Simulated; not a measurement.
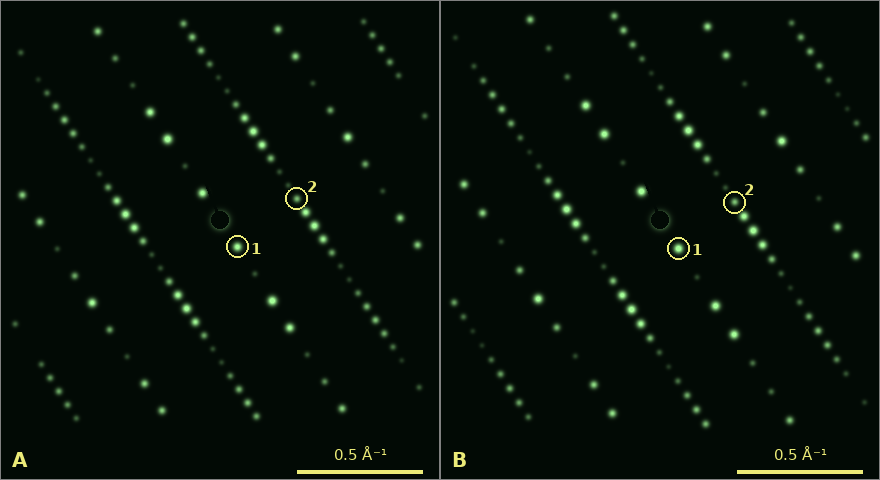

Kinematic electron diffraction patterns (120 kV, B = 0.5 Å², same scale) along [101] of the run's own cell, for the start and the end of one relaxation of Na2Ga with DFT PBE, scalar-relativistic, plane waves, PAW. k mesh 16×16×16. The start is a generated model structure, and the relaxation ends in the nearest stationary point of its symmetry, not necessarily the ground state. Spot 1 is -2 -2 2 and spot 2 is -1 -2 1 in both.

Start structure:

```
CELL_PARAMETERS angstrom
-1.71441 1.71441 14.58575
1.71441 -1.71441 14.58575
1.71441 1.71441 -14.58575
ATOMIC_POSITIONS crystal
Na 0.43155 0.43155 0.00000
Na 0.18155 0.68155 0.50000
Na 0.31845 0.81845 0.50000
Na 0.56845 0.56845 0.00000
Ga 0.00000 0.00000 0.00000
Ga 0.75000 0.25000 0.50000
```

Question: Which pattern belongs to the start structure, and which to the relaxed one?

Answer: B is the start: its cell gives d(1) = 7.293 Å, d(2) = 3.234 Å and an angle of 70.6°. A is the relaxed structure, with d(1) = 7.747 Å (+6.2 %), d(2) = 3.115 Å (-3.7 %) and 72.5°.

Question: Summarise the relaxation behind the change.

Answer: The volume changed by -3.6 % to 27.56 Å³ an atom; with the mean shift removed, the atoms moved by up to 0.08 Å relative to the cell; the space group stayed I4_1/amd (No. 141); the free energy fell by 4.7 meV an atom. Relaxed cell: a = 15.666 Å, b = 15.666 Å, c = 15.666 Å, α = 168.03°, β = 168.03°, γ = 16.96°.

Cost: the PBE cell relaxation behind this (6 atoms in its input) took 19 min of wall time on one thread of Arm Neoverse V1, with a peak memory of 1.6 GiB. The command was `dft run input.yaml --threads 1 --pin off --max-ram 2560MiB --backend cpu --events-out ev --progress --plain --runs-dir out`. The host was shared, and the program was a development build.
